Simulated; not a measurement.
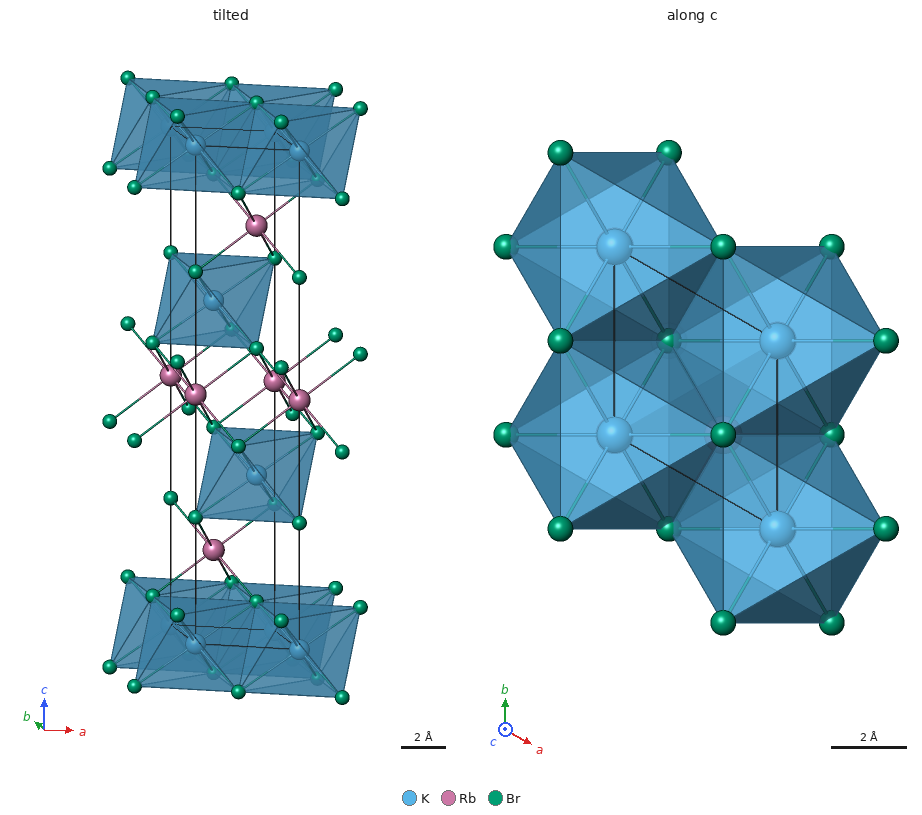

Structure drawing (polyhedral), viewed slightly off an axis and along the c axis. The lines enclose the conventional unit cell; boundary atoms appear with their images. Some atoms of the next cells are drawn as well.

KRbBr₂, α-NaFeO₂ type, space group R-3m (No. 166), a = 5.019 Å, b = 5.019 Å, c = 23.465 Å, α = 90.00°, β = 90.00°, γ = 120.00°. The cell started as a structure type filled with these elements by a generator (whether the compound takes this form wasn't checked). The cell was then strained or its atoms displaced on purpose. It went into a calculation with the program.

This one geometry was computed with an electronic-structure code (DFT, plane waves, PAW) at three levels of theory: HSE06, r2SCAN and PBE. It was relaxed with r2SCAN and then strained.

How does the band gap change with the level of theory?

Answer. PBE: a gap of 4.04 eV, direct; r2SCAN: a gap of 4.65 eV, direct; HSE06: a gap of 5.18 eV, direct.

Collect the results in a table.

Answer.
| level | cutoff (eV) | k-mesh of the run's cell | gap (eV) | pressure (GPa) |
| --- | --- | --- | --- | --- |
| HSE06 | 420 | 4×4×4 | 5.18 | -0.8 |
| r2SCAN | 500 | 6×6×6 | 4.65 | -1.1 |
| PBE | 420 | 6×6×6 | 4.04 | -0.6 |

Gaps are taken on the k-mesh, the band path or extra points of each run.

Wall-clock times with 4 atoms in the input: PBE single point, 1.7 s; r2SCAN single point, 4.2 s; HSE06 single point, 58 s. They ran on 4 threads of Intel Xeon Platinum 8488C (Sapphire Rapids). The times give a sense of scale, and aren't a controlled comparison. The hosts were shared with other jobs. The program was a development build.
